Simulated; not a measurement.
# LaRu₂Si₂: single-point calculation

LaRu₂Si₂ (I4/mmm, 5 atoms in the cell), computed with DFT, PBE, dispersion d4, plane waves, PAW, no spin polarisation.

The structure was built on a prototype by a generator; it need not be a known phase. Figures and captions count atoms from 1; the log counts them from 0 in places.

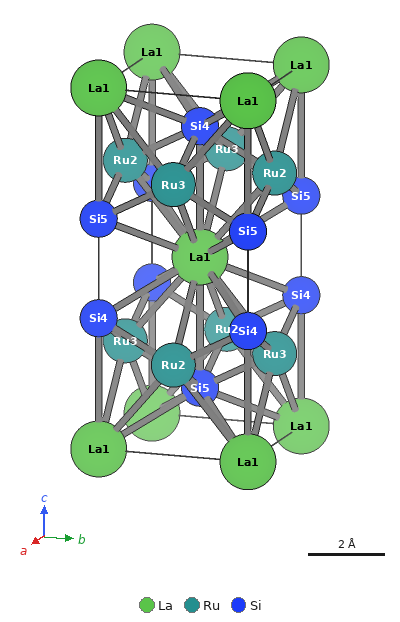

Figure 1. The structure (ball-and-stick view of the cell 2 times as large as that of the calculation, set on its symmetry axes, seen slightly off an axis; atoms are numbered from 1 in the order of the input). An atom can appear more than once, as a periodic image.

## The input
```yaml
crystal:
  lattice:
    - [-2.113397115373, 2.113397115373, 4.958387097991]
    - [2.113397115373, -2.113397115373, 4.958387097991]
    - [2.113397115373, 2.113397115373, -4.958387097991]
  atoms:
    - { symbol: La, position: [-5.12083043951e-19, -5.12083043951e-19, -8.374858054554e-35] }
    - { symbol: Ru, position: [0.75, 0.25, 0.5] }
    - { symbol: Ru, position: [0.25, 0.75, 0.5] }
    - { symbol: Si, position: [0.3621177851742, 0.3621177851742, -1.845672371481e-34] }
    - { symbol: Si, position: [0.6378822148258, 0.6378822148258, -1.401215251627e-34] }
basis:
  ecutwfc: "18.4 Ry"
  ecutrho_ratio: 4
kpoints:
  mp_grid: { grid: [8, 8, 8] }
hamiltonian:
  xc: pbe
  dispersion: d4
scf:
  occupations: { method: gaussian, width: 0.05 }
output:
  forces: true
  stress: true
```

Command:
```bash
dft run input.yaml --threads 8 --pin off --max-ram 12288MiB --backend cpu --events-out ev --progress --plain --runs-dir out
```

## Log
```
Warning: basis.ecutwfc = 250.34475346308957 eV is below the records' recommended 420 eV, and the density's cutoff is lower with it unless basis.ecutrho_ratio is high enough to keep the records' density cutoff: compare with a run at a higher cutoff
Warning: basis.ecutrho_ratio = 4 (ecutrho = 1001.3790138523583 eV) is below the records' recommended 1680 eV
Engine: dft, aarch64-unknown-linux-gnu
Pseudopotentials: kind: paw
Pseudopotential: La, paw, valence charge 11, recommended cutoff 420 eV (normal), La.paw
Pseudopotential: Ru, paw, valence charge 16, recommended cutoff 420 eV (normal), Ru.paw
Pseudopotential: Si, paw, valence charge 4, recommended cutoff 420 eV (normal), Si.paw
Functional definition: PBE
  parameter kappa = 0.804
  parameter beta = 0.06672455060314922
  exchange = pbe_x(kappa = kappa, mu = beta*pi^2/3)
  correlation = pbe_c(beta = beta)
Crystal: 5 atoms, lattice volume = 88.585 Å³
Basis set: ecut = 250.34475346308957 eV, 825 PW (Γ), exchange–correlation on 60×60×60 points (8 copies of the dense FFT grid, shifted against one another)
Bands: 31, of which v1, the nominal top of the filled ones, is band 26 counted from 1 (25 counted from 0)
Symmetry: 16 space group operations
Space group: I4/mmm (ITA 139), of the structure as read, at distance tolerance 4.5e-5 Å
k-points: 59 of 512
Non-local potential: La, projectors of the file, l = 0: 3, l = 1: 2, l = 2: 2, l = 3: 3
Non-local potential: Ru, projectors of the file, l = 0: 3, l = 1: 2, l = 2: 2, l = 3: 1
Non-local potential: Si, projectors of the file, l = 0: 2, l = 1: 2, l = 2: 2
PAW form: soft (Blöchl's): semilocal exchange-correlation on the pseudo side does not see the compensation charge
PAW one-centre angular grid: La, 590 points (default); XC on 64 Gauss nodes
PAW one-centre angular grid: Ru, 590 points (default); XC on 64 Gauss nodes
PAW one-centre angular grid: Si, 110 points (default); XC on 64 Gauss nodes
Initial density: superposition of atomic densities (neutral atoms: chi_scale 0, normalization atom), corrected by the library's trained network
Initial wavefunctions: pseudopotential atomic-orbital guess
Functional: x = pbe(κ = 0.804, μ = 0.2195149727645171), c = pbe(β = 0.06672455060314922)
SCF iter   1: F=—  HF=-19282.441870 eV  |F-HF|=—  |Δ(HF+E_count)|=         —  Δρ=2.54e-2  dr2=2.60e-1  ethr=1.77e-3  ⟨swp⟩=5.4  Hψ=6938  notcnv=0
preconditioner: auto → Kerker (q_TF=auto, 2.488 Å⁻¹)  [metal: Δε(μ)=0.013 eV  Ē_g=7.447 eV  σ=0.050 eV  W_gap=0.14  n_scr=30 (ndim 8)  ℏωp=22.7 eV  f_vac=0.000  D(μ)=2.60/eV (n_scr^D=14)]
SCF iter   2: F=—  HF=-19282.387344 eV  |F-HF|=—  |Δ(HF+E_count)|=   5.45e-2  Δρ=1.12e-2  dr2=3.18e-2  ethr=5.09e-4  ⟨swp⟩=2.4  Hψ=3434  notcnv=0  defer=64
SCF iter   3: F=—  HF=-19282.384197 eV  |F-HF|=—  |Δ(HF+E_count)|=   3.15e-3  Δρ=2.82e-3  dr2=5.91e-3  ethr=6.23e-5  ⟨swp⟩=2.1  Hψ=3533  notcnv=0  defer=64
SCF iter   4: F=—  HF=-19282.384080 eV  |F-HF|=—  |Δ(HF+E_count)|=   1.17e-4  Δρ=3.52e-4  dr2=7.04e-5  ethr=1.16e-5  ⟨swp⟩=2.1  Hψ=2452  notcnv=0  defer=64
SCF iter   5: F=—  HF=-19282.384122 eV  |F-HF|=—  |Δ(HF+E_count)|=   4.13e-5  Δρ=6.07e-5  dr2=8.32e-6  ethr=1.38e-7  ⟨swp⟩=2.1  Hψ=2705  notcnv=0  defer=63
SCF iter   6: F=—  HF=-19282.384120 eV  |F-HF|=—  |Δ(HF+E_count)|=   1.39e-6  Δρ=1.16e-5  dr2=1.91e-7  ethr=1.63e-8  ⟨swp⟩=2.2  Hψ=2646  notcnv=0  defer=63
SCF iter   7: F=-19282.384120 eV  HF=-19282.384120 eV  |F-HF|=4.31e-9  |Δ(HF+E_count)|=   2.64e-8  Δρ=2.93e-6  dr2=1.04e-8  ethr=1.96e-10  ⟨swp⟩=4.0  Hψ=6323  notcnv=0
SCF 1 converged in 7 iterations: F = -19282.384120 eV  dr2 = 1.04e-8
  greatest PAW one-centre occupation: 1.012 electrons in one spin orbital (limit 2), on the Ru atom at site 2 (counted from 0), in its partial waves of l = 0
```

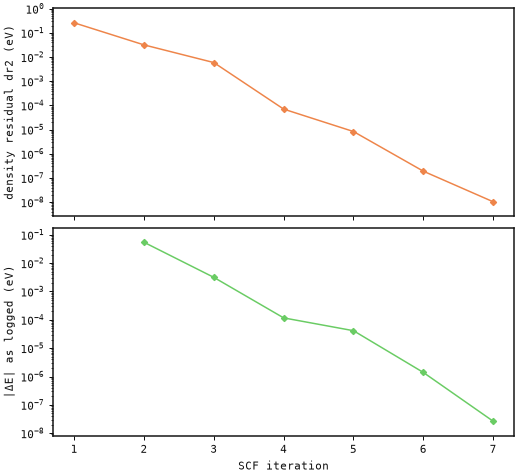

Figure 2. Convergence of the self-consistent field: density residual dr2 and size of the energy change against the SCF iteration. The residual falls at every step.

```
SCF converged after 7 iterations
Free energy (F): -19282.384120 eV
Harris-Foulkes:  -19282.384120 eV  (|F-HF|=4.31e-9)
Internal energy: -19282.380956 eV  (E = F + TS)
E sigma→0 (E₀):  -19282.382538 eV
Entropy (-TS):   -0.003165 eV (-0.633 meV/atom)
Fermi energy:    14.801857 eV
--- Per-component energies (eV) ---
  E_band       = -292.598296
  E_kinetic    = 1325.517516
  E_local      = -4517.480379  (includes V_loc(G=0)·N_el)
  E_nonlocal   = 816.559411
  E_hartree    = 1660.716833
  E_xc         = -638.445006
  E_vxc        = -729.522366  (∫ρ·V_xc dr)
  E_paw        = -13360.072538  (= ΣΔE_a)
  E_vpaw       = -509.098425  (= ΣTr[D̂ρ^β])
  E_aug_tail   = -0.001665  (compensation charges beyond the density's cutoff)
  E_ewald      = -4567.002080
  E_disp       = -2.173046  (pairwise vdW)
  E_smearing   = -0.003165  (= −TS)
  E_closure    = -0.000000  (closes the sum)
  Σ components = -19282.384120   (vs F -19282.384120, Δ=0.00e0)
--- Forces (eV/Å), atoms counted from 1 ---
  atom   1  La    -0.00000000     0.00000000     0.00000000
  atom   2  Ru     0.00000000     0.00000000     0.00000000
  atom   3  Ru    -0.00000000    -0.00000000     0.00000000
  atom   4  Si    -0.00000000     0.00000000    -0.04592811
  atom   5  Si     0.00000000     0.00000000     0.04592811
  max |Σ_I F_I| component: 2.78e-17 eV/Å
--- Stress (GPa, compression-positive) ---
       -3.446273       0.000000      -0.000000
        0.000000      -3.446273      -0.000000
        0.000000       0.000000      -2.094114
  P = ⅓ Tr σ = -2.9956 GPa (-29.956 kbar)
```

## Results in brief

- outcome: converged
- space group (tolerance 0.01 Å): I4/mmm (139)
- electrons treated: 51
- free energy: −19282.3841 eV
- Fermi energy: 14.802 eV
- pressure: −3.00 GPa
- largest force (length of the vector): 0.046 eV/Å
- hardware: 8 threads of Arm Neoverse V1, 24 GiB of memory available, shared host
- wall time: 0.87 s (CPU time 5.4 s)
- peak memory: 0.46 GiB

## Remarks

Settings chosen away from the usual ones: basis.ecutwfc = "18.4 Ry", hamiltonian.dispersion = "d4". These settings are looser than, or depart from, a standard set-up, so the numbers are not reference values for this system. The program warns: the cutoff is below the recommended one.
